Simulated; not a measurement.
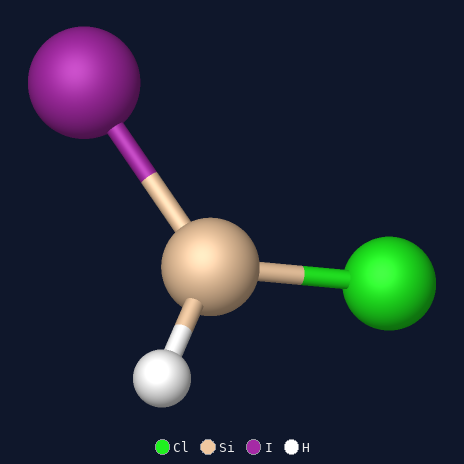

Rendered structure (ball-and-stick style).

The species has charge +1 and is a spin singlet. Computed geometry: PBE-D4/def2-SVP optimisation. No frequency run is at hand to confirm it as a minimum.

> Which formula does it have?

ClHISi⁺, 4 atoms: 1 chlorine, 1 hydrogen, 1 iodine and 1 silicon.

> How many bonds of each kind are drawn?

1 Cl–Si, 1 I–Si, 1 Si–H. Sticks follow a distance rule.

> How many atoms are distinct by symmetry?

4: 1 Cl, 1 Si, 1 I, 1 H.

Cost: the calculation behind this (4 atoms in its input) took 8 s of wall time on 2 threads of Arm Neoverse V1. The host was shared, and the program was a development build.
